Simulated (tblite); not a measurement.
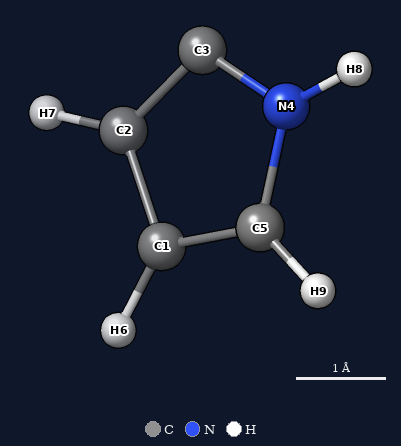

Fig. 1: The input geometry (ball-and-stick view, seen at a tilt; atoms are numbered from 1 in the order of the input).

# C4H4N (charge −1): geometry relaxation

System: C4H4N, charge −1, SMILES [c-]1ccc[nH]1.
Method: GFN2-xTB geometry optimisation, gas phase (tblite 0.8.0).

**Input file**
```
{"job": {"kind": "relax", "xc": "GFN2-xTB", "basis": "xTB"}, "charge": -1, "multiplicity": 1}
C      0.007600    -1.122300     0.416600
C     -1.155600    -0.311800     0.082000
C     -0.661200     0.886600    -0.349900
N      0.685500     0.868900    -0.342500
C      1.107600    -0.363000     0.157300
H     -0.020200    -2.134500     0.801800
H     -2.190500    -0.599100     0.190800
H      1.307200     1.618900    -0.598900
H      2.178100    -0.597100     0.245500
```

The first line tells a small driver script what to run in tblite; the rest is the geometry in Å.

Machine: 1 CPU thread, shared host.

Launch command:
```bash
OMP_NUM_THREADS=1 python <driver script> task.json out
```

**Log**
```
step      E/eV     max force
  0    -369.85217    4.590
  1    -370.10858    0.817
  2    -370.13911    0.547
  3    -370.15979    0.298
  4    -370.16378    0.171
  5    -370.16524    0.102
  6    -370.16596    0.097
  7    -370.16664    0.081
  8    -370.16701    0.049
  9    -370.16723    0.047
 10    -370.16733    0.025
 11    -370.16736    0.010
 12    -370.16737    0.012
 13    -370.16738    0.010
 14    -370.16739    0.010
```

**Trajectory as extended XYZ (Å, eV, eV/Å), 15 frames, from step=0 to step=14**
```
9
Properties=species:S:1:pos:R:3:forces:R:3 step=0 energy=-369.85217
C     0.0076   -1.1223    0.4166   -1.2310   0.3270  -0.1540
C    -1.1556   -0.3118    0.0820    2.3170  -1.4490   0.6950
C    -0.6612    0.8866   -0.3499   -2.7140   3.4100  -1.4400
N     0.6855    0.8689   -0.3425    0.7970  -2.0050   0.8980
C     1.1076   -0.3630    0.1573    1.0110   0.0350  -0.1420
H    -0.0202   -2.1345    0.8018    0.2250  -0.1690   0.0730
H    -2.1905   -0.5991    0.1908   -0.0790  -0.1110   0.0250
H     1.3072    1.6189   -0.5989   -0.0440   0.0090   0.0130
H     2.1781   -0.5971    0.2455   -0.2830  -0.0480   0.0320
9
Properties=species:S:1:pos:R:3:forces:R:3 step=1 energy=-370.10858
C    -0.0100   -1.1177    0.4144    0.6010  -0.1270   0.0660
C    -1.1225   -0.3325    0.0920   -0.0230   0.7940  -0.1930
C    -0.7000    0.9353   -0.3704   -0.2540   0.3600  -0.2600
N     0.6968    0.8403   -0.3296   -0.6480   0.4060  -0.0460
C     1.1221   -0.3625    0.1553   -0.2630  -0.6870   0.1590
H    -0.0170   -2.1369    0.8029    0.1080   0.0160  -0.0020
H    -2.1916   -0.6006    0.1911    0.5690  -0.1130   0.0250
H     1.3065    1.6190   -0.5987   -0.2170  -0.5140   0.1900
H     2.1740   -0.5977    0.2459    0.1270  -0.1360   0.0610
9
Properties=species:S:1:pos:R:3:forces:R:3 step=2 energy=-370.13911
C    -0.0031   -1.1190    0.4151   -0.0040  -0.0800   0.0370
C    -1.1202   -0.3232    0.0901    0.0940   0.5270  -0.1140
C    -0.7065    0.9440   -0.3756   -0.1400   0.1530  -0.1500
N     0.6888    0.8437   -0.3293   -0.4280  -0.0520   0.1100
C     1.1196   -0.3718    0.1573   -0.0240   0.0120  -0.0920
H    -0.0153   -2.1369    0.8029    0.0760  -0.0030   0.0050
H    -2.1839   -0.6023    0.1915    0.4810  -0.1060   0.0250
H     1.3035    1.6120   -0.5961   -0.1060  -0.3480   0.1300
H     2.1754   -0.5997    0.2468    0.0500  -0.1020   0.0490
9
Properties=species:S:1:pos:R:3:forces:R:3 step=3 energy=-370.15979
C    -0.0010   -1.1215    0.4163   -0.1940   0.2060  -0.0720
C    -1.1146   -0.3064    0.0868    0.0060  -0.0400   0.0540
C    -0.7157    0.9553   -0.3833    0.0380   0.0250  -0.0440
N     0.6746    0.8421   -0.3254    0.0250  -0.0260   0.0630
C     1.1187   -0.3760    0.1558   -0.0750   0.1800  -0.1250
H    -0.0122   -2.1371    0.8031    0.0070  -0.0310   0.0140
H    -2.1678   -0.6060    0.1924    0.2870  -0.0770   0.0180
H     1.2992    1.5996   -0.5914   -0.0530  -0.2160   0.0760
H     2.1772   -0.6033    0.2485   -0.0410  -0.0210   0.0160
9
Properties=species:S:1:pos:R:3:forces:R:3 step=4 energy=-370.16378
C    -0.0028   -1.1185    0.4154   -0.1420   0.0450  -0.0100
C    -1.1133   -0.3029    0.0870   -0.0020  -0.0270   0.0290
C    -0.7176    0.9589   -0.3861    0.0650  -0.0420   0.0050
N     0.6715    0.8421   -0.3237    0.0180  -0.0430   0.0460
C     1.1168   -0.3752    0.1538    0.0130   0.1430  -0.0920
H    -0.0114   -2.1377    0.8034   -0.0130   0.0670  -0.0240
H    -2.1590   -0.6081    0.1929    0.1150  -0.0930   0.0260
H     1.2971    1.5927   -0.5890    0.0510  -0.0600   0.0170
H     2.1770   -0.6045    0.2492   -0.1050   0.0100   0.0030
9
Properties=species:S:1:pos:R:3:forces:R:3 step=5 energy=-370.16524
C    -0.0051   -1.1171    0.4150    0.0010   0.0440  -0.0100
C    -1.1131   -0.3016    0.0873    0.0190  -0.0220   0.0150
C    -0.7171    0.9595   -0.3871    0.0260  -0.0160   0.0090
N     0.6703    0.8418   -0.3225    0.0290   0.0020   0.0150
C     1.1162   -0.3732    0.1517   -0.0520  -0.0010  -0.0240
H    -0.0113   -2.1364    0.8030   -0.0220   0.0690  -0.0250
H    -2.1539   -0.6107    0.1936    0.0010  -0.0980   0.0280
H     1.2974    1.5892   -0.5878    0.0810   0.0050  -0.0080
H     2.1750   -0.6048    0.2495   -0.0820   0.0160   0.0000
9
Properties=species:S:1:pos:R:3:forces:R:3 step=6 energy=-370.16596
C    -0.0061   -1.1154    0.4146    0.0340  -0.0200   0.0120
C    -1.1127   -0.3016    0.0878   -0.0120   0.0100  -0.0020
C    -0.7163    0.9593   -0.3872   -0.0080   0.0110   0.0050
N     0.6704    0.8419   -0.3217    0.0230   0.0460  -0.0100
C     1.1148   -0.3724    0.1504   -0.0040  -0.0420   0.0020
H    -0.0117   -2.1347    0.8024   -0.0220   0.0600  -0.0220
H    -2.1517   -0.6135    0.1944   -0.0290  -0.0890   0.0260
H     1.2990    1.5878   -0.5874    0.0760   0.0140  -0.0130
H     2.1727   -0.6046    0.2497   -0.0570   0.0110   0.0010
9
Properties=species:S:1:pos:R:3:forces:R:3 step=7 energy=-370.16664
C    -0.0068   -1.1143    0.4145    0.0550  -0.0070   0.0030
C    -1.1128   -0.3015    0.0882   -0.0190   0.0270  -0.0130
C    -0.7156    0.9594   -0.3873   -0.0320   0.0340   0.0020
N     0.6712    0.8429   -0.3212   -0.0030   0.0350  -0.0160
C     1.1137   -0.3720    0.1490   -0.0130  -0.0460   0.0160
H    -0.0125   -2.1318    0.8013   -0.0200   0.0030  -0.0010
H    -2.1500   -0.6183    0.1957   -0.0440  -0.0650   0.0190
H     1.3020    1.5865   -0.5873    0.0640   0.0240  -0.0170
H     2.1692   -0.6042    0.2498    0.0120  -0.0040   0.0070
9
Properties=species:S:1:pos:R:3:forces:R:3 step=8 energy=-370.16701
C    -0.0066   -1.1135    0.4144    0.0110  -0.0130   0.0010
C    -1.1130   -0.3010    0.0883   -0.0260   0.0210  -0.0120
C    -0.7158    0.9600   -0.3872   -0.0330   0.0330   0.0040
N     0.6716    0.8437   -0.3210    0.0000   0.0380  -0.0210
C     1.1128   -0.3722    0.1483    0.0200  -0.0100   0.0100
H    -0.0134   -2.1302    0.8008   -0.0160  -0.0230   0.0090
H    -2.1497   -0.6222    0.1968   -0.0260  -0.0400   0.0110
H     1.3050    1.5862   -0.5876    0.0320   0.0020  -0.0090
H     2.1675   -0.6041    0.2501    0.0390  -0.0100   0.0080
9
Properties=species:S:1:pos:R:3:forces:R:3 step=9 energy=-370.16723
C    -0.0065   -1.1132    0.4143   -0.0090   0.0060  -0.0080
C    -1.1136   -0.3005    0.0882   -0.0160   0.0060  -0.0060
C    -0.7165    0.9610   -0.3871   -0.0150   0.0210   0.0070
N     0.6719    0.8448   -0.3212   -0.0080   0.0050  -0.0080
C     1.1127   -0.3723    0.1479    0.0110   0.0200   0.0010
H    -0.0143   -2.1296    0.8006   -0.0140  -0.0290   0.0110
H    -2.1499   -0.6254    0.1977   -0.0060  -0.0170   0.0030
H     1.3074    1.5860   -0.5878    0.0120  -0.0030  -0.0070
H     2.1671   -0.6042    0.2504    0.0450  -0.0100   0.0080
9
Properties=species:S:1:pos:R:3:forces:R:3 step=10 energy=-370.16733
C    -0.0065   -1.1130    0.4141   -0.0170   0.0060  -0.0080
C    -1.1141   -0.3000    0.0880   -0.0030  -0.0030   0.0000
C    -0.7172    0.9619   -0.3870   -0.0020   0.0050   0.0090
N     0.6719    0.8454   -0.3215   -0.0020  -0.0010  -0.0040
C     1.1128   -0.3720    0.1478    0.0120   0.0220  -0.0010
H    -0.0149   -2.1299    0.8007   -0.0110  -0.0120   0.0040
H    -2.1501   -0.6272    0.1981    0.0050  -0.0030  -0.0010
H     1.3088    1.5859   -0.5881   -0.0050  -0.0110  -0.0040
H     2.1678   -0.6044    0.2507    0.0230  -0.0030   0.0040
9
Properties=species:S:1:pos:R:3:forces:R:3 step=11 energy=-370.16736
C    -0.0067   -1.1129    0.4139   -0.0030   0.0040  -0.0060
C    -1.1143   -0.2999    0.0879    0.0020  -0.0040   0.0010
C    -0.7174    0.9622   -0.3868    0.0030   0.0000   0.0080
N     0.6718    0.8457   -0.3216   -0.0020  -0.0070   0.0010
C     1.1130   -0.3717    0.1478    0.0030   0.0090   0.0020
H    -0.0153   -2.1302    0.8008   -0.0100   0.0010  -0.0020
H    -2.1501   -0.6277    0.1982    0.0060   0.0000  -0.0020
H     1.3091    1.5856   -0.5883   -0.0060  -0.0060  -0.0050
H     2.1684   -0.6045    0.2508    0.0080   0.0020   0.0020
9
Properties=species:S:1:pos:R:3:forces:R:3 step=12 energy=-370.16737
C    -0.0067   -1.1128    0.4137    0.0020   0.0000  -0.0030
C    -1.1143   -0.2999    0.0879    0.0040  -0.0020   0.0010
C    -0.7174    0.9623   -0.3866    0.0020  -0.0010   0.0060
N     0.6717    0.8456   -0.3217    0.0000  -0.0030   0.0010
C     1.1131   -0.3715    0.1479    0.0020  -0.0010   0.0040
H    -0.0156   -2.1302    0.8008   -0.0090   0.0060  -0.0040
H    -2.1500   -0.6278    0.1982    0.0030  -0.0010  -0.0020
H     1.3090    1.5855   -0.5884   -0.0050  -0.0030  -0.0050
H     2.1687   -0.6045    0.2509    0.0000   0.0040   0.0010
9
Properties=species:S:1:pos:R:3:forces:R:3 step=13 energy=-370.16738
C    -0.0067   -1.1127    0.4136    0.0070  -0.0030   0.0000
C    -1.1143   -0.3000    0.0879    0.0030   0.0010   0.0010
C    -0.7174    0.9624   -0.3863    0.0010   0.0000   0.0040
N     0.6716    0.8455   -0.3217    0.0010   0.0000   0.0020
C     1.1133   -0.3714    0.1480    0.0000  -0.0070   0.0040
H    -0.0160   -2.1301    0.8007   -0.0070   0.0060  -0.0040
H    -2.1499   -0.6279    0.1982    0.0010  -0.0010  -0.0010
H     1.3088    1.5853   -0.5886   -0.0030   0.0000  -0.0060
H     2.1690   -0.6044    0.2510   -0.0040   0.0050   0.0000
9
Properties=species:S:1:pos:R:3:forces:R:3 step=14 energy=-370.16739
C    -0.0066   -1.1127    0.4134    0.0070  -0.0040   0.0020
C    -1.1142   -0.3000    0.0880    0.0020   0.0030   0.0010
C    -0.7174    0.9624   -0.3859    0.0000   0.0000   0.0000
N     0.6716    0.8454   -0.3216    0.0020   0.0030   0.0030
C     1.1134   -0.3713    0.1482   -0.0010  -0.0100   0.0020
H    -0.0166   -2.1300    0.8006   -0.0040   0.0020  -0.0030
H    -2.1497   -0.6281    0.1981    0.0000  -0.0010  -0.0010
H     1.3087    1.5851   -0.5890   -0.0010   0.0020  -0.0050
H     2.1692   -0.6042    0.2510   -0.0050   0.0050   0.0000
```

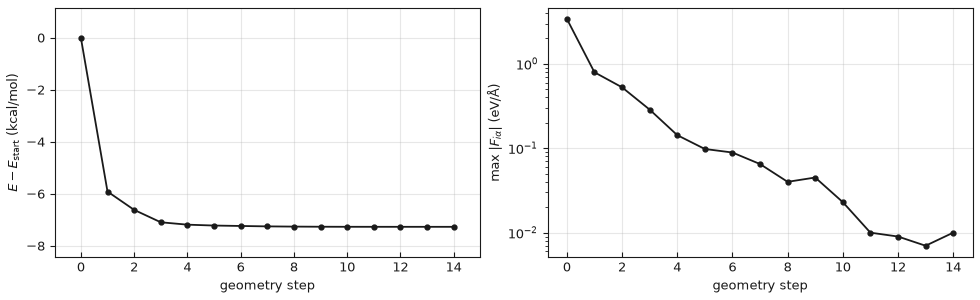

Fig. 2: Progress of the relaxation, step by step (steps are counted from 0).

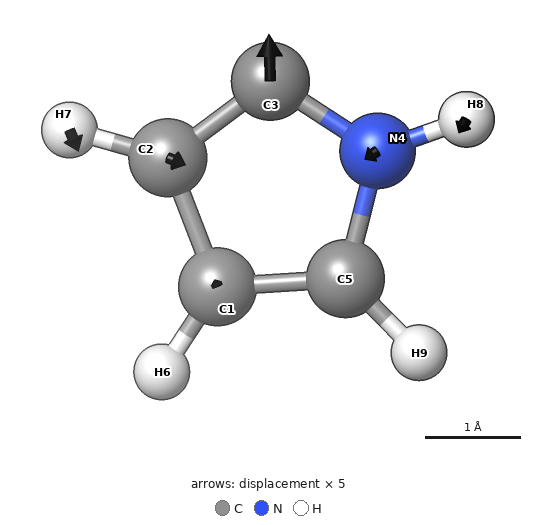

Fig. 3: The starting structure with the displacements as black arrows, magnified 5 times (ball-and-stick view, seen on its broad side). The two geometries are laid on each other by the best rigid fit. C3 moves most after the best rigid fit: 0.10 Å. Largest moves by element: C 0.10 Å, H 0.05 Å, N 0.03 Å. Among the contacts that change: C3–N4 1.347 → 1.395 Å, C1–C2 1.457 → 1.412 Å, C2–C3 1.366 → 1.406 Å, N4–C5 1.395 → 1.377 Å. Among the angles that change: C2–C3–N4 110.4° → 101.0°, C1–C2–C3 105.8° → 111.9°, C3–N4–C5 108.4° → 114.2°. The energy falls by 7.27 kcal/mol in 14 geometry steps. Largest force component: 3.4 eV/Å at the start, 0.01 eV/Å at the end. (Atoms are counted from 1 in the order of the input.)

**Summary**

```csv
quantity,value
outcome,converged
total energy,−370.1674 eV
peak memory,0.35 GiB
```

Time and hardware: the GFN2-xTB geometry optimisation behind this (9 atoms in its input) took 0.04 s of wall time on one thread of Arm Neoverse V2. The machine was shared with other jobs, which can slow a run.
